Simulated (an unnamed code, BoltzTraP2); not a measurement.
# Strain and the band edges of Al2BiP (invented, CuAu-ordered zincblende type)

Wanted: volume and shear deformation potentials of Al2BiP (invented, CuAu-ordered zincblende type), with elastic constants from the same runs. The cell was relaxed beforehand at this level; its volume lies 7.5 % over that of the starting entry.

Program: the unnamed code. Level of theory: DFT PBE, scalar-relativistic, plane waves, PAW. Results are calculated unless marked as measured.

### 1. The starting structure

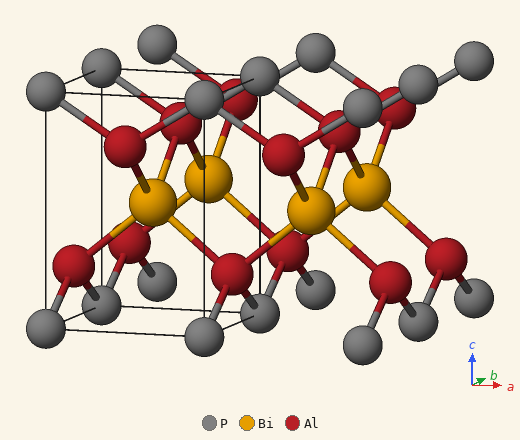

The cell as given, slightly off an axis (phosphorus grey, bismuth orange, aluminium red). 2×2×1 cells are drawn. Some periodic images of atoms are drawn too.

### 2. Tight relaxation

The runs that follow take small differences, which need a base closer to rest than an ordinary relaxation gives.

Contents of input.yaml:

```yaml
crystal:
  lattice:
    - [4.1930675053, 0.0, 0.0]
    - [0.0, 4.1930675053, 0.0]
    - [0.0, 0.0, 5.9904316919]
  atoms:
    - { symbol: P, position: [0.0, 0.0, 0.0] }
    - { symbol: Bi, position: [0.5, 0.5, 0.5] }
    - { symbol: Al, position: [0.0, 0.5, 0.2151478157] }
    - { symbol: Al, position: [0.5, 0.0, 0.7848521843] }
kpoints:
  mp_grid: { grid: [8, 8, 6] }
hamiltonian:
  xc: pbe
scf:
  occupations: { method: gaussian, width: 0.01 }
output:
  forces: true
  stress: true
  eigenvalues: true
relax:
  adjacent_minimum: "off"
  f_tol: 0.001
  max_steps: 60
  cell: { stress_tol: 0.01 }
```

The run is started by

```sh
$ dft run input.yaml --threads 2 --pin off --max-ram 5120MiB --backend cpu --events-out ev --progress --plain --runs-dir out
```

Numbers of over 12 decimals in the logs are rounded to 6 here.

The log of the run:

```text
Engine: dft, aarch64-unknown-linux-gnu
Pseudopotentials: kind: paw
Pseudopotential: P, paw, valence charge 5, recommended cutoff 420 eV (normal), P.paw
Pseudopotential: Bi, paw, valence charge 15, recommended cutoff 420 eV (normal), Bi.paw
Pseudopotential: Al, paw, valence charge 3, recommended cutoff 420 eV (normal), Al.paw
Functional definition: PBE
  parameter kappa = 0.804
[...]
F+E_penalty+E_count = -14227.91426923 eV   max|allowed force component| = 8.643e-5 eV/Å   (the final SCF, on the basis selected at the relaxed cell)
  cell:  # Å, volume = 105.3227 Å³
    - [4.1930675053, 0.0, 0.0]
    - [0.0, 4.1930675053, 0.0]
    - [0.0, 0.0, 5.9904316919]
  atoms:
    - { symbol: P, position: [0.0, 0.0, 0.0] }
    - { symbol: Bi, position: [0.5, 0.5, 0.5] }
    - { symbol: Al, position: [0.0, 0.5, 0.2151478157] }
    - { symbol: Al, position: [0.5, 0.0, 0.7848521843] }
[key lines of the parts left out:]
SCF converged after 6 iterations
Free energy (F): -14227.914269 eV
Fermi energy:    6.322899 eV
P = ⅓ Tr σ = 0.0019 GPa (0.019 kbar)
```

Run time: 13 s. Hardware: 2 threads of Arm Neoverse V2, shared host; peak memory 0.4 GiB.

Little changed from the start: no atom moved by 0.005 Å and no cell edge by 0.1 %.

Numbers from this step:

* free energy: -14227.9143 eV
* pressure: 0.001895 GPa
* energy per atom: -3556.9786 eV
* volume per atom: 26.33 Å³
* VBM k: 0, 0, 0
* CBM k: 0, 0, 0
* gap on the ground-state mesh: 0.09335 eV
* direct gap on the ground-state mesh: 0.09335 eV

### 3. Curvature at the band edges

Central differences along 13 directions give the curvature at each extremum. Two step lengths are used, which the caption names.

input.yaml, the sections that differ from step 2:

```yaml
scf:
  occupations: { method: gaussian, width: 0.01 }
  n_extra_bands: 10
output:
  eigenvalues: true
  eigenstates:
    kpoints:
      - [0.0, 0.0, 0.0]
      - [0.005338779, 0.0, 0.0]
      - [0.0, 0.005338779, 0.0]
      - [0.0, 0.0, 0.007627255]
      - [0.003775087, 0.003775087, 0.0]
      - [0.003775087, -0.003775087, 0.0]
      - [0.003775087, 0.0, 0.005393283]
      - [0.003775087, 0.0, -0.005393283]
      [... 257 more points cut here ...]
checkpoint:
  read: start.run
  write: ck
  compress: false
  write_wavefunctions: false
  write_every: 100000
# crystal, kpoints, hamiltonian: as in step 2
# relax: removed
```

The log of the run:

```text
Warning: checkpoint.read: basis.xc_grid differs: saved 2, current 1 (points along each axis for each point of the dense box; where the key is left out runs that use forces, runs that use the stress, dielectric runs by a finite field, finite-displacement phonons, runs of phonons.displacement_patterns under a GGA or a meta-GGA, phonons by method: dfpt, dielectric runs by the response, runs on support functions, runs on [...]
[...]
--- Band table (eV; the first three rows and the last of 60) ---
  k-point 0: bands = [... 9 lower, 3.3338, 5.7475, 6.2759, 6.2759, 6.3692, 7.4326, 7.7439, 9.5246, ... 6 higher]
  k-point 1: bands = [... 9 lower, 3.3858, 4.8215, 6.0618, 6.0618, 6.9044, 7.5477, 8.2414, 9.6456, ... 6 higher]
  k-point 2: bands = [... 9 lower, 3.5053, 3.6271, 5.6798, 5.6798, 7.2493, 7.7486, 9.2221, 9.3969, ... 6 higher]
  k-point 59: bands = [... 9 lower, 2.9266, 2.9266, 3.0713, 3.1833, 9.7631, 10.0921, 10.5045, 10.5045, ... 6 higher]
[key lines of the parts left out:]
SCF converged after 3 iterations
Free energy (F): -14227.914218 eV
Fermi energy:    6.322915 eV
```

Wall time 30 s (2 threads); peak memory 0.55 GiB.

Numbers from this step:

| Quantity | Value |
| --- | --- |
| free energy | -14227.9142 eV |
| gap | 0.0933 eV |
| gap on the ground-state mesh | 0.09334 eV |
| direct gap on the ground-state mesh | 0.09334 eV |
| least direct gap at the extrema | 0.0933 eV |

Principal masses from central differences at 0.008 and 0.03 1/Å; none where several bands meet, where no mass tensor could be fitted or where the gap at the point is too small for a parabola. Band extrema:

| band | point | k1 | k2 | k3 | valleys in the zone | degeneracy | E - E_VBM (eV) | direct gap there (eV) | m1 (m_e) | m2 (m_e) | m3 (m_e) | DOS mass of one valley (m_e) | conductivity mass (m_e) | non-parabolicity (1/eV) |
| --- | --- | --- | --- | --- | --- | --- | --- | --- | --- | --- | --- | --- | --- | --- |
| conduction | Γ | 0 | 0 | 0 | 1 | 1 | 0.0933 | 0.0933 | - | - | - | - | - | - |
| conduction | M | -0.5 | -0.5 | 0 | 1 | 1 | 0.1414 | 2.293 | 0.155 | 0.342 | 0.342 | 0.263 | 0.244 | - |
| conduction | R | 0 | -0.5 | -0.5 | 2 | 1 | 0.7318 | 0.8671 | 0.157 | 0.224 | 0.356 | 0.232 | 0.22 | - |
| valence | Γ | 0 | 0 | 0 | 1 | 2 | 0 | 0.0933 | - | - | - | - | - | - |
| valence | R | 0 | -0.5 | -0.5 | 2 | 1 | -0.1354 | 0.8671 | 0.0693 | 1.07 | 2.14 | 0.542 | 0.189 | 1.1 |

The refined gap is 0.093 eV, within a few meV of the value on the ground-state mesh. Spin–orbit coupling is left out, and with these heavy atoms it can move the edges and change the masses.

### 4. Strained cell: uniform, +0.5 %

Uniform scaling of the cell gives the volume potentials and the stiffness against it.

The cell differs from the one that the last finished run ended in (a 4.193 → 4.214 Å, b 4.193 → 4.214 Å, c 5.990 → 6.020 Å).

Contents of input.yaml:

```yaml
crystal:
  lattice:
    - [4.2140328428, 0.0, 0.0]
    - [0.0, 4.2140328428, 0.0]
    - [0.0, 0.0, 6.0203838504]
  atoms:
    - { symbol: P, position: [0.0, 0.0, 0.0] }
    - { symbol: Bi, position: [0.5, 0.5, 0.5] }
    - { symbol: Al, position: [0.0, 0.5, 0.2151478157] }
    - { symbol: Al, position: [0.5, 0.0, 0.7848521843] }
kpoints:
  mp_grid: { grid: [8, 8, 6] }
hamiltonian:
  xc: pbe
scf:
  occupations: { method: gaussian, width: 0.01 }
  n_extra_bands: 8
output:
  forces: true
  stress: true
  eigenvalues: true
  eigenstates:
    kpoints:
      - [0.0, 0.0, 0.0]
      - [0.5, 0.5, 0.0]
      - [0.0, 0.5, 0.5]
      - [0.5, 0.0, 0.5]
      - [0.0, 0.0, 0.0]
  write_potential: true
  volumetric_format: npy
relax:
  adjacent_minimum: "off"
  f_tol: 0.002
  max_steps: 30
```

The log of the run:

```text
[...]
k-point 59: bands = [... 9 lower, 2.8224, 2.8224, 2.9639, 3.0801, 9.6058, 9.9278, 10.2818, 10.2818, ... 4 higher]
--- Relaxed structure (3 steps of the walk, 3 accepted, 0 SCFs on fresh bases) ---
  F+E_penalty+E_count = -14227.91022528 eV   max|allowed force component| = 3.928e-5 eV/Å
  atoms:
    - { symbol: P, position: [0, 0.0, 0.0] }
    - { symbol: Bi, position: [0.5, 0.5, 0.5] }
    - { symbol: Al, position: [0, 0.5, 0.215380] }
    - { symbol: Al, position: [0.5, 0.0, 0.784620] }
[key lines of the parts left out:]
SCF converged after 3 iterations
Free energy (F): -14227.910225 eV
Fermi energy:    6.142664 eV
P = ⅓ Tr σ = -0.8084 GPa (-8.084 kbar)
```

Elapsed: 19 s, on 2 threads; peak memory 0.42 GiB; 38 s of CPU time.

Hardly anything moved in the relaxation; the energy changed by under 0.2 meV an atom.

From the run's Fermi level; bands 1 to 13 are filled. Levels at the listed points:

| k1 | k2 | k3 | band 11 (eV) | band 12 (eV) | band 13 (eV) | band 14 (eV) | band 15 (eV) | band 16 (eV) |
| --- | --- | --- | --- | --- | --- | --- | --- | --- |
| 0 | 0 | 0 | -0.5498 | -0.0304 | -0.0304 | 0.0293 | 1.142 | 1.403 |
| 0.5 | 0.5 | 0 | -2.497 | -2.497 | -2.147 | 0.1537 | 1.425 | 1.425 |
| 0 | 0.5 | 0.5 | -1.384 | -1.276 | -0.1666 | 0.6709 | 1.104 | 3.28 |
| 0.5 | 0 | 0.5 | -1.384 | -1.276 | -0.1666 | 0.6709 | 1.104 | 3.28 |
| 0 | 0 | 0 | -0.5498 | -0.0304 | -0.0304 | 0.0293 | 1.142 | 1.403 |

The pressure is -0.81 GPa.

### 5. Strained cell: uniform, -0.5 %

The opposite sign, so that central differences cancel the even orders.

The cell differs from the one that the last finished run ended in (a 4.214 → 4.172 Å, b 4.214 → 4.172 Å, c 6.020 → 5.960 Å).

Changes to input.yaml since step 4:

```diff
@@ -2,5 +2,5 @@
   lattice:
-    - [4.2140328428, 0.0, 0.0]
-    - [0.0, 4.2140328428, 0.0]
-    - [0.0, 0.0, 6.0203838504]
+    - [4.1721021678, 0.0, 0.0]
+    - [0.0, 4.1721021678, 0.0]
+    - [0.0, 0.0, 5.9604795334]
   atoms:
```

The log of the run:

```text
[...]
Crystal: 4 atoms, lattice volume = 103.751 Å³
Basis set: ecut = 420 eV, 1979 PW (Γ), exchange–correlation on 60×60×80 points (8 copies of the dense FFT grid, shifted against one another)
Bands: 21, of which v1, the nominal top of the filled ones, is band 13 counted from 1 (12 counted from 0)
Symmetry: 8 space group operations
[...]
--- Relaxed structure (4 steps of the walk, 4 accepted, 0 SCFs on fresh bases) ---
  F+E_penalty+E_count = -14227.91004009 eV   max|allowed force component| = 2.024e-5 eV/Å
  atoms:
    - { symbol: P, position: [0, 0.0, 0.0] }
    - { symbol: Bi, position: [0.500000, 0.500000, 0.500000] }
    - { symbol: Al, position: [0, 0.500000, 0.214913] }
    - { symbol: Al, position: [0.500000, 0.0, 0.785087] }
[key lines of the parts left out:]
SCF converged after 2 iterations
Free energy (F): -14227.910040 eV
Fermi energy:    6.491833 eV
P = ⅓ Tr σ = 0.8724 GPa (8.724 kbar)
```

Wall time 21 s (2 threads); peak memory 0.41 GiB.

Hardly anything moved in the relaxation; the energy changed by under 0.2 meV an atom.

From the run's Fermi level; bands 1 to 13 are filled. Levels at the listed points:

| k1 | k2 | k3 | band 11 (eV) | band 12 (eV) | band 13 (eV) | band 14 (eV) | band 15 (eV) | band 16 (eV) |
| --- | --- | --- | --- | --- | --- | --- | --- | --- |
| 0 | 0 | 0 | -0.5866 | -0.0493 | -0.0493 | 0.0717 | 1.091 | 1.46 |
| 0.5 | 0.5 | 0 | -2.597 | -2.597 | -2.236 | 0.0486 | 1.388 | 1.388 |
| 0 | 0.5 | 0.5 | -1.448 | -1.332 | -0.1837 | 0.7136 | 1.165 | 3.244 |
| 0.5 | 0 | 0.5 | -1.448 | -1.332 | -0.1837 | 0.7136 | 1.165 | 3.244 |
| 0 | 0 | 0 | -0.5866 | -0.0493 | -0.0493 | 0.0717 | 1.091 | 1.46 |

The pressure is 0.87 GPa.

### 6. Strained cell: along x, +0.5 %

A stretch along x gives the potentials and stresses for that axis.

The cell differs from the one that the last finished run ended in (a 4.172 → 4.214 Å, b 4.172 → 4.193 Å, c 5.960 → 5.990 Å).

Changes to input.yaml since step 5:

```diff
@@ -2,5 +2,5 @@
   lattice:
-    - [4.1721021678, 0.0, 0.0]
-    - [0.0, 4.1721021678, 0.0]
-    - [0.0, 0.0, 5.9604795334]
+    - [4.2140328428, 0.0, 0.0]
+    - [0.0, 4.1930675053, 0.0]
+    - [0.0, 0.0, 5.9904316919]
   atoms:
```

The log of the run:

```text
[...]
Crystal: 4 atoms, lattice volume = 105.849 Å³
Basis set: ecut = 420 eV, 2053 PW (Γ), exchange–correlation on 60×60×90 points (8 copies of the dense FFT grid, shifted against one another)
Bands: 21, of which v1, the nominal top of the filled ones, is band 13 counted from 1 (12 counted from 0)
Symmetry: 4 space group operations
[...]
--- Relaxed structure (4 steps of the walk, 3 accepted, 0 SCFs on fresh bases) ---
  F+E_penalty+E_count = -14227.91340617 eV   max|allowed force component| = 8.070e-5 eV/Å
  atoms:
    - { symbol: P, position: [0.0, 0.0, -0.00028251] }
    - { symbol: Bi, position: [0.5, 0.500000, 0.499614] }
    - { symbol: Al, position: [0.0, 0.500000, 0.215511] }
    - { symbol: Al, position: [0.5, 0.0, 0.785158] }
[key lines of the parts left out:]
SCF converged after 4 iterations
Free energy (F): -14227.913406 eV
Fermi energy:    6.268903 eV
P = ⅓ Tr σ = -0.2751 GPa (-2.751 kbar)
```

Elapsed: 38 s, on 2 threads; peak memory 0.49 GiB; 76 s of CPU time.

No atom moved by 0.005 Å in the relaxation.

From the run's Fermi level; bands 1 to 13 are filled. Levels at the listed points:

| k1 | k2 | k3 | band 11 (eV) | band 12 (eV) | band 13 (eV) | band 14 (eV) | band 15 (eV) | band 16 (eV) |
| --- | --- | --- | --- | --- | --- | --- | --- | --- |
| 0 | 0 | 0 | -0.5654 | -0.0773 | -0.0307 | 0.0307 | 1.102 | 1.405 |
| 0.5 | 0.5 | 0 | -2.538 | -2.535 | -2.184 | 0.111 | 1.404 | 1.415 |
| 0 | 0.5 | 0.5 | -1.411 | -1.301 | -0.2182 | 0.6441 | 1.104 | 3.27 |
| 0.5 | 0 | 0.5 | -1.402 | -1.294 | -0.1724 | 0.6941 | 1.133 | 3.269 |
| 0 | 0 | 0 | -0.5654 | -0.0773 | -0.0307 | 0.0307 | 1.102 | 1.405 |

### 7. Strained cell: along x, -0.5 %

The opposite sign, so that central differences cancel the even orders.

The cell differs from the one that the last finished run ended in (a 4.214 → 4.172 Å).

Changes to input.yaml since step 6:

```diff
@@ -2,3 +2,3 @@
   lattice:
-    - [4.2140328428, 0.0, 0.0]
+    - [4.1721021678, 0.0, 0.0]
     - [0.0, 4.1930675053, 0.0]
```

The log of the run:

```text
[...]
Crystal: 4 atoms, lattice volume = 104.796 Å³
Basis set: ecut = 420 eV, 2011 PW (Γ), exchange–correlation on 60×60×90 points (8 copies of the dense FFT grid, shifted against one another)
Bands: 21, of which v1, the nominal top of the filled ones, is band 13 counted from 1 (12 counted from 0)
Symmetry: 4 space group operations
[...]
--- Relaxed structure (4 steps of the walk, 3 accepted, 0 SCFs on fresh bases) ---
  F+E_penalty+E_count = -14227.91337769 eV   max|allowed force component| = 9.543e-4 eV/Å
  atoms:
    - { symbol: P, position: [0.0, 0.0, 0.00028348] }
    - { symbol: Bi, position: [0.500000, 0.500000, 0.500404] }
    - { symbol: Al, position: [0.0, 0.500000, 0.214778] }
    - { symbol: Al, position: [0.500000, 0.0, 0.784534] }
[key lines of the parts left out:]
SCF converged after 4 iterations
Free energy (F): -14227.913378 eV
Fermi energy:    6.399645 eV
P = ⅓ Tr σ = 0.2868 GPa (2.868 kbar)
```

The job ended after 40 s (2 threads; peak memory 0.48 GiB; 79 s of CPU time).

No atom moved by 0.005 Å in the relaxation.

From the run's Fermi level; bands 1 to 13 are filled. Levels at the listed points:

| k1 | k2 | k3 | band 11 (eV) | band 12 (eV) | band 13 (eV) | band 14 (eV) | band 15 (eV) | band 16 (eV) |
| --- | --- | --- | --- | --- | --- | --- | --- | --- |
| 0 | 0 | 0 | -0.6082 | -0.0863 | -0.0376 | 0.0376 | 1.096 | 1.415 |
| 0.5 | 0.5 | 0 | -2.595 | -2.592 | -2.235 | 0.0553 | 1.362 | 1.374 |
| 0 | 0.5 | 0.5 | -1.457 | -1.344 | -0.1675 | 0.7036 | 1.128 | 3.217 |
| 0.5 | 0 | 0.5 | -1.466 | -1.35 | -0.215 | 0.653 | 1.099 | 3.217 |
| 0 | 0 | 0 | -0.6082 | -0.0863 | -0.0376 | 0.0376 | 1.096 | 1.415 |

### 8. Strained cell: along z, +0.5 %

A stretch along z gives the potentials and stresses for that axis.

The cell differs from the one that the last finished run ended in (a 4.172 → 4.193 Å, c 5.990 → 6.020 Å).

Changes to input.yaml since step 7:

```diff
@@ -2,5 +2,5 @@
   lattice:
-    - [4.1721021678, 0.0, 0.0]
+    - [4.1930675053, 0.0, 0.0]
     - [0.0, 4.1930675053, 0.0]
-    - [0.0, 0.0, 5.9904316919]
+    - [0.0, 0.0, 6.0203838504]
   atoms:
```

The log of the run:

```text
[...]
Crystal: 4 atoms, lattice volume = 105.849 Å³
Basis set: ecut = 420 eV, 2041 PW (Γ), exchange–correlation on 60×60×90 points (8 copies of the dense FFT grid, shifted against one another)
Bands: 21, of which v1, the nominal top of the filled ones, is band 13 counted from 1 (12 counted from 0)
Symmetry: 8 space group operations
[...]
k-point 59: bands = [... 9 lower, 2.8930, 2.8930, 3.0293, 3.1549, 9.6786, 10.0117, 10.3976, 10.3976, ... 4 higher]
--- Relaxed structure (3 steps of the walk, 3 accepted, 0 SCFs on fresh bases) ---
  F+E_penalty+E_count = -14227.91357463 eV   max|allowed force component| = 2.015e-5 eV/Å
  atoms:
    - { symbol: P, position: [0, 0, 0] }
    - { symbol: Bi, position: [0.5, 0.5, 0.500000] }
    - { symbol: Al, position: [0, 0.5, 0.215322] }
    - { symbol: Al, position: [0.5, 0, 0.784678] }
[key lines of the parts left out:]
SCF converged after 3 iterations
Free energy (F): -14227.913575 eV
Fermi energy:    6.272710 eV
P = ⅓ Tr σ = -0.2729 GPa (-2.729 kbar)
```

Wall time 18 s (2 threads); peak memory 0.42 GiB.

From the run's Fermi level; bands 1 to 13 are filled. Levels at the listed points:

| k1 | k2 | k3 | band 11 (eV) | band 12 (eV) | band 13 (eV) | band 14 (eV) | band 15 (eV) | band 16 (eV) |
| --- | --- | --- | --- | --- | --- | --- | --- | --- |
| 0 | 0 | 0 | -0.5932 | -0.0389 | -0.0389 | 0.038 | 1.135 | 1.41 |
| 0.5 | 0.5 | 0 | -2.554 | -2.554 | -2.198 | 0.0978 | 1.384 | 1.384 |
| 0 | 0.5 | 0.5 | -1.44 | -1.326 | -0.1632 | 0.6789 | 1.098 | 3.228 |
| 0.5 | 0 | 0.5 | -1.44 | -1.326 | -0.1632 | 0.6789 | 1.098 | 3.228 |
| 0 | 0 | 0 | -0.5932 | -0.0389 | -0.0389 | 0.038 | 1.135 | 1.41 |

(Part 1 of 2 ends here.)

[Launcher and loader lines and one remark on files are left out of these logs.]

[Logs are printed without paths, hosts, clocks, repeated set-up lines and the standing remarks that a program may print on its own settings, such as how far it seeks lower states.]

[Hosts, paths, dates, database ids (printed as entryN), source tags and the programs' standing remarks are cut or masked in the printed files.]
